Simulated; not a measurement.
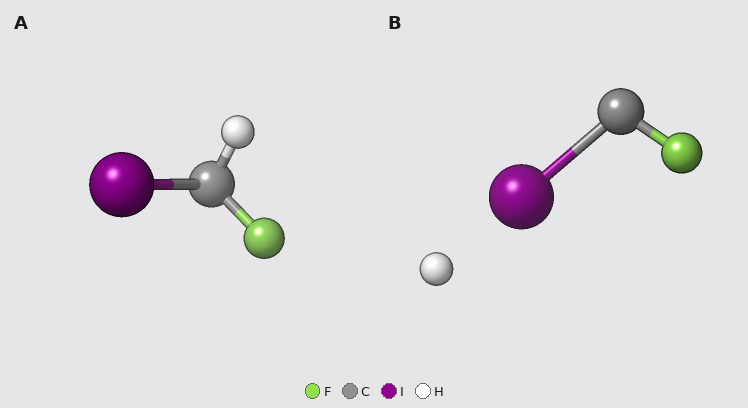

2 stationary structures of one formula. The species has charge −1 and is a spin singlet. Geometries: PBE0-D4/def2-TZVPD. Electronic energies: RHF-CCSD(T) (frozen core)/def2-TZVPPD, without zero-point energy. No frequency run is at hand to confirm each as a minimum.

### Which structure is the most stable?

A is lowest (C1); B lies 77.1 kcal/mol above it (Cs).

Give E(B) − E(A) in kcal/mol at these levels too: PBE0-D4/def2-TZVPPD; PBE-D4/def2-TZVPPD; PBE0-D4/def2-TZVPD; B3LYP-D4/def2-TZVPPD; ωB97M-V/def2-TZVPPD; r2SCAN-D4/def2-TZVPPD; RHF-CCSD(T) (frozen core)/def2-TZVPPD.

```json
{"level": "PBE0-D4/def2-TZVPPD", "E(B) − E(A) (kcal/mol)": "+76.9"}
{"level": "PBE-D4/def2-TZVPPD", "E(B) − E(A) (kcal/mol)": "+70.3"}
{"level": "PBE0-D4/def2-TZVPD", "E(B) − E(A) (kcal/mol)": "+76.8"}
{"level": "B3LYP-D4/def2-TZVPPD", "E(B) − E(A) (kcal/mol)": "+74.6"}
{"level": "ωB97M-V/def2-TZVPPD", "E(B) − E(A) (kcal/mol)": "+79.3"}
{"level": "r2SCAN-D4/def2-TZVPPD", "E(B) − E(A) (kcal/mol)": "+75.3"}
{"level": "RHF-CCSD(T) (frozen core)/def2-TZVPPD", "E(B) − E(A) (kcal/mol)": "+77.1"}
```

Timing: 14 timed runs behind this (inputs of 4 atoms) took 1.6 to 57 s of wall time each (median 3.9 s), on 2 threads of Arm Neoverse V1. Among them: PBE-D4/def2-TZVPPD (2 runs), 1.6 to 2.3 s each; CCSD(T)/def2-TZVPPD (2 runs), 52 to 57 s each. The times give a sense of scale, and aren't a controlled comparison. The hosts were shared, and the program was a development build.
